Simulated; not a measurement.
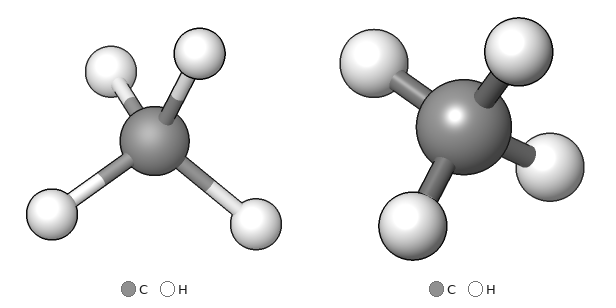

(Drawn from a calculation with the program.)

Both panels show the same species.

Description:

Formula CH₄. This geometry has Td symmetry. Coordination: 1 C tetrahedral.

The PBE0-D4/def2-TZVP relaxation behind this (5 atoms in its input) took 0.5 s of wall time on 8 threads of Arm Neoverse V2. The host was shared, so the time is rough. The program was a development build.
